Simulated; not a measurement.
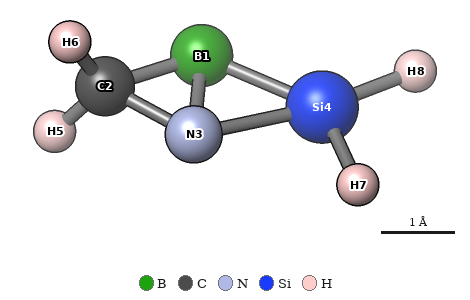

*The structure as given in the input (ball-and-stick view, seen at a tilt; atoms are numbered from 1 in the order of the input).*

# Molecular dynamics of CH₄BNSi (part 1 of 3)

- system: CH₄BNSi
- method: UKS PBE0/cc-pVDZ

It belongs to a series of runs on one base structure; here: dynamics from the highest image of the converged band. Figures and captions count atoms from 1; the log counts them from 0 in places.

The input
```yaml
crystal:
  periodic: [false, false, false]
  atoms:
    - { symbol: B, position_ang: [0.118417, 0.40603, -0.75578] }
    - { symbol: C, position_ang: [0.041249, 1.507191, 0.299301] }
    - { symbol: "N", position_ang: [-0.082983, 0.110932, 0.701149] }
    - { symbol: Si, position_ang: [-0.016132, -1.419942, -0.460559] }
    - { symbol: H, position_ang: [-0.869576, 2.107657, 0.411725] }
    - { symbol: H, position_ang: [0.949444, 2.014159, 0.645945] }
    - { symbol: H, position_ang: [-0.214957, -2.276137, 0.750453] }
    - { symbol: H, position_ang: [0.074536, -2.449901, -1.592235] }
magnetization:
  spin_polarized: true
basis:
  gaussian: { orbitals: cc-pVDZ }
hamiltonian:
  xc: pbe0
md:
  timestep: 0.5
  n_steps: 200
  ensemble: nve
  temperature: 300.0
  initial_velocities: maxwell_boltzmann
  seed: 7091
```

Machine: 2 threads of Intel Xeon @ 2.80GHz (Skylake/Cascade Lake), 24 GiB of memory available, shared host.

Command:
```bash
dft run input.yaml --threads 2 --pin off --max-ram 3072MiB --backend cpu --events-out ev --progress --plain --runs-dir out
```

What the program printed
```
Engine: dft, x86_64-unknown-linux-gnu
Functional definition: PBE0
  parameter a = 0.25
  parameter kappa = 0.804
  parameter beta = 0.06672455060314922
  exchange = (1 - a)*pbe_x(kappa = kappa, mu = beta*pi^2/3) + a*exact_x
  correlation = pbe_c(beta = beta)
866 factors; integrals over basis functions are off by at most 3.5e-4 eV
mean field evaluation 1: about -11128.5152 eV, gradient 3.5e1 eV
mean field evaluation 2: about -11103.8674 eV, gradient 7.3e1 eV
mean field evaluation 4: about -11134.4753 eV, gradient 6.1e0 eV
mean field evaluation 8: about -11134.7028 eV, gradient 1.9e-1 eV
mean field evaluation 16: about -11134.7030 eV, gradient 4.2e-5 eV
mean field -11134.70296379 eV, -409.1927865466 hartree, gradient 4.2e-5 eV, S^2 0.000000; 1 other end points of the search recorded, 0 dependent functions left out
the calculation of the forces begins
reference -11134.70298949 eV, -409.1927874910 hartree; 18, 18 occupied and 62, 62 virtual orbitals, 866 factors
md step     0: t =     0.00 fs  T =   300.0 K  F+E_penalty+E_count = -11134.70296379 eV  E_kin = 0.232668 eV  conserved = -11134.47029579 eV  (37 SCF iters)
these checks for a lower state are left out or cut short: starts, cluster_reference, orbital_swaps, neighbouring_geometries, increment
866 factors; integrals over basis functions are off by at most 3.7e-4 eV
mean field -11134.69704314 eV, -409.1925689668 hartree, gradient 2.1e-5 eV, S^2 0.000000; 0 other end points of the search recorded, 0 dependent functions left out
the calculation of the forces begins
reference -11134.69706883 eV, -409.1925699109 hartree; 18, 18 occupied and 62, 62 virtual orbitals, 866 factors
md step     1: t =     0.50 fs  T =   292.5 K  F+E_penalty+E_count = -11134.69704314 eV  E_kin = 0.226879 eV  conserved = -11134.47016392 eV  (31 SCF iters)
[... from here on the SCF iterations and repeated set-up lines of each step are left out, up to the last step ...]
md step     2: t =     1.00 fs  T =   272.7 K  F+E_penalty+E_count = -11134.68145739 eV  E_kin = 0.211523 eV  conserved = -11134.46993390 eV  (33 SCF iters)
md step     3: t =     1.50 fs  T =   244.9 K  F+E_penalty+E_count = -11134.65963562 eV  E_kin = 0.189970 eV  conserved = -11134.46966559 eV  (33 SCF iters)
md step     4: t =     2.00 fs  T =   214.4 K  F+E_penalty+E_count = -11134.63567852 eV  E_kin = 0.166262 eV  conserved = -11134.46941616 eV  (33 SCF iters)
md step     5: t =     2.50 fs  T =   186.0 K  F+E_penalty+E_count = -11134.61345023 eV  E_kin = 0.144221 eV  conserved = -11134.46922904 eV  (33 SCF iters)
md step     6: t =     3.00 fs  T =   163.4 K  F+E_penalty+E_count = -11134.59588017 eV  E_kin = 0.126753 eV  conserved = -11134.46912671 eV  (33 SCF iters)
md step     7: t =     3.50 fs  T =   148.9 K  F+E_penalty+E_count = -11134.58458827 eV  E_kin = 0.115478 eV  conserved = -11134.46910977 eV  (33 SCF iters)
md step     8: t =     4.00 fs  T =   142.7 K  F+E_penalty+E_count = -11134.57985748 eV  E_kin = 0.110697 eV  conserved = -11134.46916096 eV  (33 SCF iters)
md step     9: t =     4.50 fs  T =   144.0 K  F+E_penalty+E_count = -11134.58089618 eV  E_kin = 0.111644 eV  conserved = -11134.46925234 eV  (32 SCF iters)
md step    10: t =     5.00 fs  T =   150.8 K  F+E_penalty+E_count = -11134.58627595 eV  E_kin = 0.116922 eV  conserved = -11134.46935387 eV  (33 SCF iters)
md step    11: t =     5.50 fs  T =   161.1 K  F+E_penalty+E_count = -11134.59440771 eV  E_kin = 0.124966 eV  conserved = -11134.46944134 eV  (33 SCF iters)
md step    12: t =     6.00 fs  T =   173.3 K  F+E_penalty+E_count = -11134.60392579 eV  E_kin = 0.134422 eV  conserved = -11134.46950374 eV  (32 SCF iters)
md step    13: t =     6.50 fs  T =   186.1 K  F+E_penalty+E_count = -11134.61386821 eV  E_kin = 0.144322 eV  conserved = -11134.46954632 eV  (32 SCF iters)
md step    14: t =     7.00 fs  T =   198.6 K  F+E_penalty+E_count = -11134.62359593 eV  E_kin = 0.154006 eV  conserved = -11134.46958963 eV  (32 SCF iters)
md step    15: t =     7.50 fs  T =   209.9 K  F+E_penalty+E_count = -11134.63248432 eV  E_kin = 0.162826 eV  conserved = -11134.46965791 eV  (33 SCF iters)
md step    16: t =     8.00 fs  T =   218.9 K  F+E_penalty+E_count = -11134.63956288 eV  E_kin = 0.169802 eV  conserved = -11134.46976098 eV  (32 SCF iters)
md step    17: t =     8.50 fs  T =   223.7 K  F+E_penalty+E_count = -11134.64337506 eV  E_kin = 0.173495 eV  conserved = -11134.46987973 eV  (33 SCF iters)
md step    18: t =     9.00 fs  T =   222.2 K  F+E_penalty+E_count = -11134.64227693 eV  E_kin = 0.172312 eV  conserved = -11134.46996535 eV  (33 SCF iters)
md step    19: t =     9.50 fs  T =   213.0 K  F+E_penalty+E_count = -11134.63516654 eV  E_kin = 0.165206 eV  conserved = -11134.46996048 eV  (33 SCF iters)
md step    20: t =    10.00 fs  T =   196.6 K  F+E_penalty+E_count = -11134.62233287 eV  E_kin = 0.152503 eV  conserved = -11134.46983026 eV  (33 SCF iters)
md step    21: t =    10.50 fs  T =   175.8 K  F+E_penalty+E_count = -11134.60595493 eV  E_kin = 0.136366 eV  conserved = -11134.46958862 eV  (32 SCF iters)
md step    22: t =    11.00 fs  T =   155.5 K  F+E_penalty+E_count = -11134.58987345 eV  E_kin = 0.120573 eV  conserved = -11134.46930057 eV  (40 SCF iters)
md step    23: t =    11.50 fs  T =   141.2 K  F+E_penalty+E_count = -11134.57859425 eV  E_kin = 0.109535 eV  conserved = -11134.46905961 eV  (33 SCF iters)
md step    24: t =    12.00 fs  T =   137.9 K  F+E_penalty+E_count = -11134.57586749 eV  E_kin = 0.106919 eV  conserved = -11134.46894849 eV  (33 SCF iters)
md step    25: t =    12.50 fs  T =   147.5 K  F+E_penalty+E_count = -11134.58342456 eV  E_kin = 0.114420 eV  conserved = -11134.46900486 eV  (33 SCF iters)
md step    26: t =    13.00 fs  T =   169.1 K  F+E_penalty+E_count = -11134.60038884 eV  E_kin = 0.131180 eV  conserved = -11134.46920880 eV  (31 SCF iters)
md step    27: t =    13.50 fs  T =   198.6 K  F+E_penalty+E_count = -11134.62355434 eV  E_kin = 0.154057 eV  conserved = -11134.46949687 eV  (33 SCF iters)
md step    28: t =    14.00 fs  T =   230.2 K  F+E_penalty+E_count = -11134.64833969 eV  E_kin = 0.178549 eV  conserved = -11134.46979026 eV  (32 SCF iters)
md step    29: t =    14.50 fs  T =   257.9 K  F+E_penalty+E_count = -11134.67000086 eV  E_kin = 0.199979 eV  conserved = -11134.47002180 eV  (32 SCF iters)
md step    30: t =    15.00 fs  T =   276.6 K  F+E_penalty+E_count = -11134.68469916 eV  E_kin = 0.214549 eV  conserved = -11134.47014997 eV  (32 SCF iters)
md step    31: t =    15.50 fs  T =   283.7 K  F+E_penalty+E_count = -11134.69019703 eV  E_kin = 0.220038 eV  conserved = -11134.47015917 eV  (31 SCF iters)
md step    32: t =    16.00 fs  T =   278.6 K  F+E_penalty+E_count = -11134.68614439 eV  E_kin = 0.216089 eV  conserved = -11134.47005584 eV  (33 SCF iters)
md step    33: t =    16.50 fs  T =   263.2 K  F+E_penalty+E_count = -11134.67400956 eV  E_kin = 0.204147 eV  conserved = -11134.46986291 eV  (32 SCF iters)
md step    34: t =    17.00 fs  T =   241.3 K  F+E_penalty+E_count = -11134.65672527 eV  E_kin = 0.187108 eV  conserved = -11134.46961750 eV  (32 SCF iters)
md step    35: t =    17.50 fs  T =   217.6 K  F+E_penalty+E_count = -11134.63809316 eV  E_kin = 0.168725 eV  conserved = -11134.46936821 eV  (32 SCF iters)
md step    36: t =    18.00 fs  T =   197.1 K  F+E_penalty+E_count = -11134.62200639 eV  E_kin = 0.152840 eV  conserved = -11134.46916674 eV  (31 SCF iters)
md step    37: t =    18.50 fs  T =   183.8 K  F+E_penalty+E_count = -11134.61163024 eV  E_kin = 0.142577 eV  conserved = -11134.46905284 eV  (31 SCF iters)
md step    38: t =    19.00 fs  T =   180.2 K  F+E_penalty+E_count = -11134.60877124 eV  E_kin = 0.139731 eV  conserved = -11134.46904023 eV  (30 SCF iters)
md step    39: t =    19.50 fs  T =   186.4 K  F+E_penalty+E_count = -11134.61365691 eV  E_kin = 0.144546 eV  conserved = -11134.46911074 eV  (30 SCF iters)
md step    40: t =    20.00 fs  T =   201.1 K  F+E_penalty+E_count = -11134.62520542 eV  E_kin = 0.155981 eV  conserved = -11134.46922440 eV  (32 SCF iters)
md step    41: t =    20.50 fs  T =   222.2 K  F+E_penalty+E_count = -11134.64164156 eV  E_kin = 0.172304 eV  conserved = -11134.46933751 eV  (30 SCF iters)
md step    42: t =    21.00 fs  T =   247.2 K  F+E_penalty+E_count = -11134.66117636 eV  E_kin = 0.191756 eV  conserved = -11134.46942012 eV  (32 SCF iters)
md step    43: t =    21.50 fs  T =   274.7 K  F+E_penalty+E_count = -11134.68247816 eV  E_kin = 0.213013 eV  conserved = -11134.46946549 eV  (32 SCF iters)
md step    44: t =    22.00 fs  T =   303.4 K  F+E_penalty+E_count = -11134.70479700 eV  E_kin = 0.235310 eV  conserved = -11134.46948724 eV  (32 SCF iters)
md step    45: t =    22.50 fs  T =   333.0 K  F+E_penalty+E_count = -11134.72777412 eV  E_kin = 0.258266 eV  conserved = -11134.46950845 eV  (32 SCF iters)
md step    46: t =    23.00 fs  T =   363.0 K  F+E_penalty+E_count = -11134.75109459 eV  E_kin = 0.281546 eV  conserved = -11134.46954867 eV  (32 SCF iters)
md step    47: t =    23.50 fs  T =   392.7 K  F+E_penalty+E_count = -11134.77418988 eV  E_kin = 0.304578 eV  conserved = -11134.46961173 eV  (32 SCF iters)
md step    48: t =    24.00 fs  T =   421.0 K  F+E_penalty+E_count = -11134.79617516 eV  E_kin = 0.326495 eV  conserved = -11134.46968051 eV  (34 SCF iters)
md step    49: t =    24.50 fs  T =   446.6 K  F+E_penalty+E_count = -11134.81610265 eV  E_kin = 0.346381 eV  conserved = -11134.46972157 eV  (32 SCF iters)
md step    50: t =    25.00 fs  T =   469.0 K  F+E_penalty+E_count = -11134.83346186 eV  E_kin = 0.363763 eV  conserved = -11134.46969852 eV  (38 SCF iters)
md step    51: t =    25.50 fs  T =   488.8 K  F+E_penalty+E_count = -11134.84871921 eV  E_kin = 0.379129 eV  conserved = -11134.46959019 eV  (38 SCF iters)
md step    52: t =    26.00 fs  T =   508.3 K  F+E_penalty+E_count = -11134.86362652 eV  E_kin = 0.394221 eV  conserved = -11134.46940591 eV  (37 SCF iters)
md step    53: t =    26.50 fs  T =   531.1 K  F+E_penalty+E_count = -11134.88108047 eV  E_kin = 0.411893 eV  conserved = -11134.46918792 eV  (37 SCF iters)
md step    54: t =    27.00 fs  T =   561.5 K  F+E_penalty+E_count = -11134.90448561 eV  E_kin = 0.435484 eV  conserved = -11134.46900115 eV  (37 SCF iters)
md step    55: t =    27.50 fs  T =   603.3 K  F+E_penalty+E_count = -11134.93678029 eV  E_kin = 0.467870 eV  conserved = -11134.46891074 eV  (37 SCF iters)
md step    56: t =    28.00 fs  T =   658.2 K  F+E_penalty+E_count = -11134.97945414 eV  E_kin = 0.510495 eV  conserved = -11134.46895875 eV  (38 SCF iters)
md step    57: t =    28.50 fs  T =   725.6 K  F+E_penalty+E_count = -11135.03190879 eV  E_kin = 0.562760 eV  conserved = -11134.46914862 eV  (37 SCF iters)
md step    58: t =    29.00 fs  T =   801.9 K  F+E_penalty+E_count = -11135.09139599 eV  E_kin = 0.621953 eV  conserved = -11134.46944314 eV  (38 SCF iters)
md step    59: t =    29.50 fs  T =   881.7 K  F+E_penalty+E_count = -11135.15356754 eV  E_kin = 0.683791 eV  conserved = -11134.46977682 eV  (37 SCF iters)
md step    60: t =    30.00 fs  T =   958.5 K  F+E_penalty+E_count = -11135.21347131 eV  E_kin = 0.743397 eV  conserved = -11134.47007393 eV  (37 SCF iters)
md step    61: t =    30.50 fs  T =  1026.9 K  F+E_penalty+E_count = -11135.26670793 eV  E_kin = 0.796436 eV  conserved = -11134.47027145 eV  (37 SCF iters)
md step    62: t =    31.00 fs  T =  1083.2 K  F+E_penalty+E_count = -11135.31041388 eV  E_kin = 0.840079 eV  conserved = -11134.47033474 eV  (37 SCF iters)
md step    63: t =    31.50 fs  T =  1126.3 K  F+E_penalty+E_count = -11135.34381232 eV  E_kin = 0.873548 eV  conserved = -11134.47026468 eV  (37 SCF iters)
md step    64: t =    32.00 fs  T =  1158.0 K  F+E_penalty+E_count = -11135.36821855 eV  E_kin = 0.898126 eV  conserved = -11134.47009283 eV  (37 SCF iters)
md step    65: t =    32.50 fs  T =  1182.0 K  F+E_penalty+E_count = -11135.38655989 eV  E_kin = 0.916690 eV  conserved = -11134.46986997 eV  (37 SCF iters)
md step    66: t =    33.00 fs  T =  1202.9 K  F+E_penalty+E_count = -11135.40258525 eV  E_kin = 0.932934 eV  conserved = -11134.46965146 eV  (38 SCF iters)
md step    67: t =    33.50 fs  T =  1225.6 K  F+E_penalty+E_count = -11135.41999505 eV  E_kin = 0.950512 eV  conserved = -11134.46948277 eV  (33 SCF iters)
md step    68: t =    34.00 fs  T =  1253.7 K  F+E_penalty+E_count = -11135.44171326 eV  E_kin = 0.972323 eV  conserved = -11134.46939045 eV  (37 SCF iters)
md step    69: t =    34.50 fs  T =  1289.5 K  F+E_penalty+E_count = -11135.46945183 eV  E_kin = 1.000072 eV  conserved = -11134.46937965 eV  (38 SCF iters)
md step    70: t =    35.00 fs  T =  1333.5 K  F+E_penalty+E_count = -11135.50361403 eV  E_kin = 1.034176 eV  conserved = -11134.46943759 eV  (37 SCF iters)
md step    71: t =    35.50 fs  T =  1384.7 K  F+E_penalty+E_count = -11135.54348162 eV  E_kin = 1.073940 eV  conserved = -11134.46954164 eV  (37 SCF iters)
md step    72: t =    36.00 fs  T =  1441.4 K  F+E_penalty+E_count = -11135.58756622 eV  E_kin = 1.117899 eV  conserved = -11134.46966716 eV  (36 SCF iters)
md step    73: t =    36.50 fs  T =  1501.1 K  F+E_penalty+E_count = -11135.63400170 eV  E_kin = 1.164209 eV  conserved = -11134.46979290 eV  (37 SCF iters)
md step    74: t =    37.00 fs  T =  1561.4 K  F+E_penalty+E_count = -11135.68088743 eV  E_kin = 1.210983 eV  conserved = -11134.46990446 eV  (37 SCF iters)
md step    75: t =    37.50 fs  T =  1620.2 K  F+E_penalty+E_count = -11135.72652236 eV  E_kin = 1.256527 eV  conserved = -11134.46999567 eV  (37 SCF iters)
md step    76: t =    38.00 fs  T =  1675.5 K  F+E_penalty+E_count = -11135.76949466 eV  E_kin = 1.299423 eV  conserved = -11134.47007116 eV  (36 SCF iters)
md step    77: t =    38.50 fs  T =  1725.8 K  F+E_penalty+E_count = -11135.80860722 eV  E_kin = 1.338464 eV  conserved = -11134.47014323 eV  (36 SCF iters)
md step    78: t =    39.00 fs  T =  1769.6 K  F+E_penalty+E_count = -11135.84268178 eV  E_kin = 1.372457 eV  conserved = -11134.47022439 eV  (37 SCF iters)
md step    79: t =    39.50 fs  T =  1805.2 K  F+E_penalty+E_count = -11135.87036112 eV  E_kin = 1.400045 eV  conserved = -11134.47031587 eV  (36 SCF iters)
md step    80: t =    40.00 fs  T =  1830.5 K  F+E_penalty+E_count = -11135.89008584 eV  E_kin = 1.419686 eV  conserved = -11134.47039970 eV  (36 SCF iters)
md step    81: t =    40.50 fs  T =  1843.7 K  F+E_penalty+E_count = -11135.90036810 eV  E_kin = 1.429927 eV  conserved = -11134.47044112 eV  (37 SCF iters)
md step    82: t =    41.00 fs  T =  1843.7 K  F+E_penalty+E_count = -11135.90031759 eV  E_kin = 1.429912 eV  conserved = -11134.47040580 eV  (37 SCF iters)
md step    83: t =    41.50 fs  T =  1830.8 K  F+E_penalty+E_count = -11135.89017190 eV  E_kin = 1.419890 eV  conserved = -11134.47028170 eV  (36 SCF iters)
md step    84: t =    42.00 fs  T =  1807.0 K  F+E_penalty+E_count = -11135.87150518 eV  E_kin = 1.401412 eV  conserved = -11134.47009292 eV  (37 SCF iters)
md step    85: t =    42.50 fs  T =  1775.5 K  F+E_penalty+E_count = -11135.84691062 eV  E_kin = 1.377017 eV  conserved = -11134.46989403 eV  (32 SCF iters)
md step    86: t =    43.00 fs  T =  1740.0 K  F+E_penalty+E_count = -11135.81922916 eV  E_kin = 1.349483 eV  conserved = -11134.46974627 eV  (37 SCF iters)
md step    87: t =    43.50 fs  T =  1703.2 K  F+E_penalty+E_count = -11135.79064979 eV  E_kin = 1.320958 eV  conserved = -11134.46969218 eV  (37 SCF iters)
md step    88: t =    44.00 fs  T =  1666.3 K  F+E_penalty+E_count = -11135.76206347 eV  E_kin = 1.292325 eV  conserved = -11134.46973845 eV  (36 SCF iters)
md step    89: t =    44.50 fs  T =  1628.6 K  F+E_penalty+E_count = -11135.73292160 eV  E_kin = 1.263064 eV  conserved = -11134.46985769 eV  (36 SCF iters)
```

The PBE0/cc-pVDZ dynamics run behind this (8 atoms in its input) took 6.7 min (wall time) on 2 threads of Intel Xeon at 2.8 GHz (Skylake/Cascade Lake). The machine was shared, and the program was a development build.
